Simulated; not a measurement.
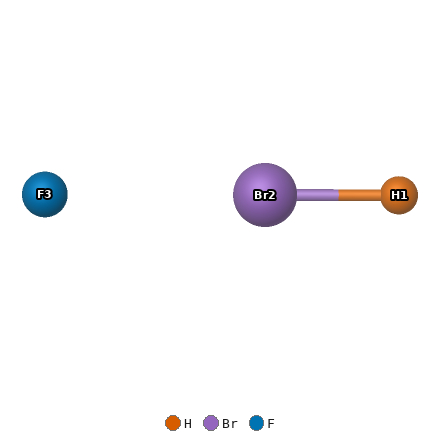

The system is H⁻ + BrF; the picture shows the reference structure. First axis: distance H1–Br2. Second axis: distance Br2–F3. Nothing is relaxed (the angle H1–Br2–F3 is fixed at 180 degrees). The scan uses a 17 × 17 grid. Points are written as (first, second). Energies are in kJ/mol, from the lowest grid point. The reference is spin-restricted, so regions where a bond is pulled apart into radicals lie too high. Computed with an electronic-structure code, RKS PBE0-D4/def2-SVPD.

Its coordinates:

```yaml
atoms:
  - { symbol: H, position_ang: [-1.4720, 0.0000, 0.0000] }
  - { symbol: Br, position_ang: [0.0000, 0.0000, 0.0000] }
  - { symbol: F, position_ang: [2.4230, 0.0000, 0.0000] }
```

Range: distance H1–Br2 from 1.208 to 2.808 Å; distance Br2–F3 from 1.440 to 3.040 Å.

Question: Predict the map.

Answer: The lowest grid point is at (1.472 Å, 2.423 Å). No other kind of well shows on this grid. The highest grid point, (1.208 Å, 1.440 Å), lies 863 kJ/mol above the lowest.

```
distance Br2–F3 ↓, distance H1–Br2 →  1.208  1.315  1.472  1.655  1.858  2.076  2.309  2.553  2.808
                               2.911    113     41     19     53    117    188    255    312    360
                               2.661    107     33      7     38     98    165    230    286    332
                               2.423    108     30      0     25     79    142    203    257    302
                               2.197    124     43      6     23     70    126    182    232    275
                               1.986    175     87     41     47     84    132    181    226    265
                               1.793    284    187    129    123    147    183    223    261    295
                               1.622    474    369    298    276    286    310    339    368    396
                               1.484    743    631    549    515    512    524    544    565    587
```

The table holds every second grid line.

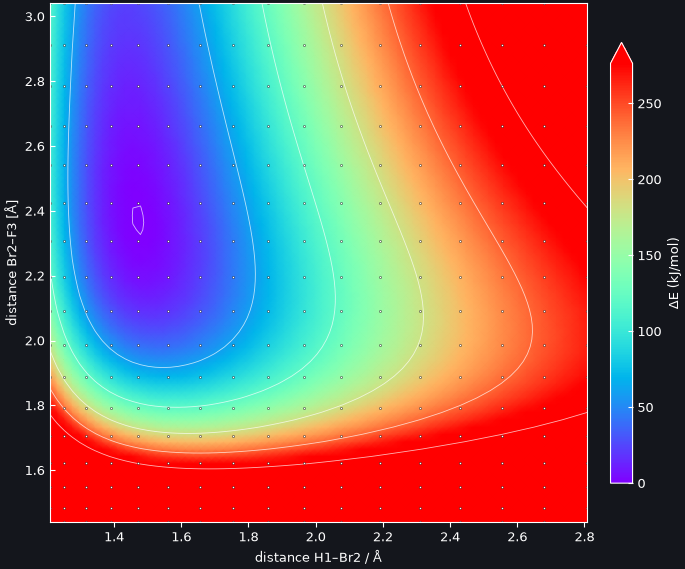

Drawn: a smooth colour map with a few white contour lines, dots at the grid points, one colour for all values above the top of the scale. Between grid points the surface is interpolated.

Each point was launched as `dft run input.yaml --threads 1 --pin off --max-ram 2560MiB --backend cpu --events-out ev --progress --plain --runs-dir out`. The whole map (289 points run) took 14 min on 1 thread of Arm Neoverse V1, on a shared host.
